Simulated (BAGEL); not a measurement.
# CH2NSi (SMILES N#C[SiH2]): UHF/3-21G (density fitting with qzvpp-jkfit)

What is the vertical doublet–quartet gap of CH2NSi at UHF/3-21G (density fitting with qzvpp-jkfit)? 

The calculation is run with BAGEL 1.2.2.

4 further runs of the same task are left out: 2 that didn't finish, 2 set aside as unsound or not needed.

### Step 1. The system as given

CH2NSi has 5 atoms, charge 0, and is taken as a doublet. As SMILES, `N#C[SiH2]`. Geometry: relaxed at PBE0-D4/def2-TZVP.

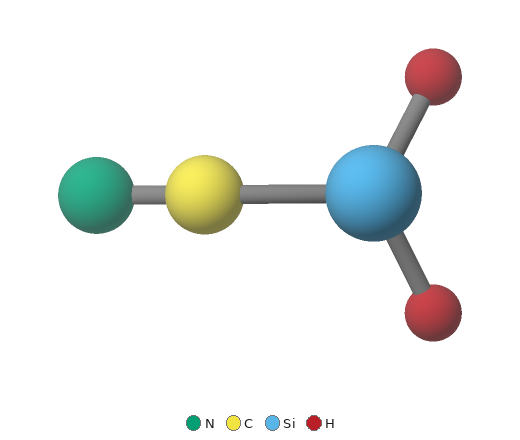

Viewed from a chosen angle; nitrogen teal, carbon yellow, silicon blue, hydrogen red.

### Step 2. A single-point energy at UHF/3-21G (density fitting with qzvpp-jkfit)

input.json reads:

```json
{ "bagel" : [

{
  "title" : "molecule",
  "basis" : "3-21g",
  "df_basis" : "qzvpp-jkfit",
  "angstrom" : "true",
  "geometry" : [
    { "atom" : "N", "xyz" : [    1.041800,   -1.219200,    1.572300 ] },
    { "atom" : "C", "xyz" : [    0.565900,   -0.625200,    0.703900 ] },
    { "atom" : "Si", "xyz" : [   -0.092000,    0.267800,   -0.751900 ] },
    { "atom" : "H", "xyz" : [   -1.455400,   -0.223000,   -1.053700 ] },
    { "atom" : "H", "xyz" : [   -0.010400,    1.726000,   -0.511800 ] }
  ]
},
{ "title" : "uhf", "charge" : 0, "nopen" : 1 },
{ "title" : "print", "file" : "orbitals.molden", "orbitals" : "true" }

]}
```

Launch:

```
$ BAGEL_NUM_THREADS=1 BAGEL input.json > input.out
```

Output:

```text
* using 1 threads per process

  ===============================================================
  ===============================================================

  *** Geometry ***

  { "atom" : "N", "xyz" : [      1.968717,     -2.303954,      2.971216 ] },
  { "atom" : "C", "xyz" : [      1.069396,     -1.181457,      1.330178 ] },
  { "atom" : "Si", "xyz" : [     -0.173855,      0.506069,     -1.420885 ] },
  { "atom" : "H", "xyz" : [     -2.750307,     -0.421409,     -1.991204 ] },
  { "atom" : "H", "xyz" : [     -0.019653,      3.261667,     -0.967162 ] },

  Number of auxiliary basis functions:      316

  Since a DF basis is specified, we compute 2- and 3-index integrals:
    o Being stored without compression. Storage requirement is 0.003 GB

  Number of basis functions:       35
  Number of electrons      :       29

    * METHOD: MOLECULE                             0.06

  *** Open-shell HF ***

  === Nuclear Repulsion ===
    75.4582738500

      * DIIS with orbital gradients will be used.

  === UHF iteration (3-21g) ===
      0       -380.15684961          0.06688488           0.02
      1       -380.21994220          0.06542629           0.02
      2       -380.23008536          0.06561507           0.02
      3       -380.31582191          0.00237626           0.02
      4       -380.31669296          0.00086558           0.02
      5       -380.31689544          0.00028883           0.02
      6       -380.31704415          0.00016240           0.02
      7       -380.31717509          0.00013372           0.02
      8       -380.31733233          0.00011690           0.02
      9       -380.31770976          0.00006737           0.02
     10       -380.31790631          0.00003660           0.02
     11       -380.31798657          0.00001817           0.02
     12       -380.31802127          0.00001160           0.02
     13       -380.31804321          0.00000811           0.02
     14       -380.31805769          0.00000629           0.02
     15       -380.31806644          0.00000575           0.02
     16       -380.31807281          0.00000486           0.02
     17       -380.31807581          0.00000382           0.02
     18       -380.31807705          0.00000121           0.02
     19       -380.31807713          0.00000073           0.02
     20       -380.31807718          0.00000044           0.02
     21       -380.31807718          0.00000024           0.02
     22       -380.31807717          0.00000017           0.02
     23       -380.31807718          0.00000008           0.02
     24       -380.31807718          0.00000003           0.02
     25       -380.31807718          0.00000002           0.02
     26       -380.31807718          0.00000001           0.02
     27       -380.31807718          0.00000001           0.02
    * SCF iteration converged.

    * S^2 (UHF) is 0.8529

    * Permanent dipole moment:
           (    0.429254,    -0.618735,     1.079561) a.u.

    * METHOD: UHF                                  0.51

    * METHOD: PRINT                                0.00

  ===============================================================
```

Wall time 0.7 s (1 thread of Arm Neoverse V1, shared host).

### Step 3. The quartet

job.json reads:

```json
{ "bagel" : [

{
  "title" : "molecule",
  "basis" : "3-21g",
  "df_basis" : "qzvpp-jkfit",
  "angstrom" : true,
  "geometry" : [
    { "atom" : "N", "xyz" : [    1.041800,   -1.219200,    1.572300 ] },
    { "atom" : "C", "xyz" : [    0.565900,   -0.625200,    0.703900 ] },
    { "atom" : "Si", "xyz" : [   -0.092000,    0.267800,   -0.751900 ] },
    { "atom" : "H", "xyz" : [   -1.455400,   -0.223000,   -1.053700 ] },
    { "atom" : "H", "xyz" : [   -0.010400,    1.726000,   -0.511800 ] }
  ]
},
{ "title" : "uhf", "nopen" : 3 },
{ "title" : "print", "file" : "orbitals.molden", "orbitals" : true }

]}
```

Launch:

```
$ BAGEL_NUM_THREADS=1 BAGEL job.json > job.out
```

Output:

```text
* using 1 threads per process

  ===============================================================
  ===============================================================

  *** Geometry ***

  { "atom" : "N", "xyz" : [      1.968717,     -2.303954,      2.971216 ] },
  { "atom" : "C", "xyz" : [      1.069396,     -1.181457,      1.330178 ] },
  { "atom" : "Si", "xyz" : [     -0.173855,      0.506069,     -1.420885 ] },
  { "atom" : "H", "xyz" : [     -2.750307,     -0.421409,     -1.991204 ] },
  { "atom" : "H", "xyz" : [     -0.019653,      3.261667,     -0.967162 ] },

  Number of auxiliary basis functions:      316

  Since a DF basis is specified, we compute 2- and 3-index integrals:
    o Being stored without compression. Storage requirement is 0.003 GB

  Number of basis functions:       35
  Number of electrons      :       29

    * METHOD: MOLECULE                             0.06

  *** Open-shell HF ***

  === Nuclear Repulsion ===
    75.4582738500

      * DIIS with orbital gradients will be used.

  === UHF iteration (3-21g) ===
      0       -379.68135163          0.08020116           0.01
      1       -379.62608086          0.09715929           0.01
      2       -379.47273188          0.11743377           0.01
      3       -380.06685944          0.01476748           0.01
      4       -380.10276386          0.00766110           0.01
      5       -380.11361814          0.00397559           0.01
      6       -380.11571123          0.00167002           0.01
      7       -380.11633790          0.00050912           0.01
      8       -380.11656835          0.00027105           0.01
      9       -380.11665679          0.00009766           0.01
     10       -380.11668787          0.00007004           0.01
     11       -380.11671395          0.00005169           0.01
     12       -380.11672960          0.00003617           0.01
     13       -380.11673753          0.00002514           0.01
     14       -380.11674200          0.00001005           0.01
     15       -380.11674243          0.00000412           0.01
     16       -380.11674244          0.00000148           0.01
     17       -380.11674244          0.00000094           0.01
     18       -380.11674244          0.00000060           0.01
     19       -380.11674244          0.00000048           0.02
     20       -380.11674244          0.00000041           0.01
     21       -380.11674244          0.00000035           0.01
     22       -380.11674244          0.00000028           0.01
     23       -380.11674244          0.00000025           0.01
     24       -380.11674244          0.00000023           0.01
     25       -380.11674244          0.00000019           0.01
     26       -380.11674244          0.00000016           0.01
     27       -380.11674244          0.00000013           0.01
     28       -380.11674244          0.00000012           0.01
     29       -380.11674244          0.00000011           0.01
     30       -380.11674244          0.00000007           0.01
     31       -380.11674244          0.00000004           0.01
     32       -380.11674244          0.00000003           0.01
     33       -380.11674244          0.00000002           0.01
     34       -380.11674244          0.00000002           0.01
     35       -380.11674244          0.00000001           0.01
     36       -380.11674244          0.00000001           0.01
    * SCF iteration converged.

    * S^2 (UHF) is 3.7903

    * Permanent dipole moment:
           (    0.307649,    -0.463395,     0.846120) a.u.

    * METHOD: UHF                                  0.58

    * METHOD: PRINT                                0.00

  ===============================================================
```

It took 0.77 s on 1 thread of Arm Neoverse V1, shared host.

### Step 4. Summary of results

Level: UHF/3-21G (density fitting with qzvpp-jkfit).

```
                                        quantity          value
                           doublet: total energy  -380.31808 Eh
                          doublet: dipole moment         3.35 D
                                   doublet: ⟨S²⟩          0.853
                           quartet: total energy  -380.11674 Eh
                          quartet: dipole moment         2.57 D
                                   quartet: ⟨S²⟩          3.790
vertical energy of the quartet above the doublet       5.479 eV
```

At this shape the quartet lies 5.48 eV (126 kcal/mol) above the doublet. ⟨S²⟩ (doublet) is 0.85 where a pure doublet has 0.75: the reference is spin-contaminated.
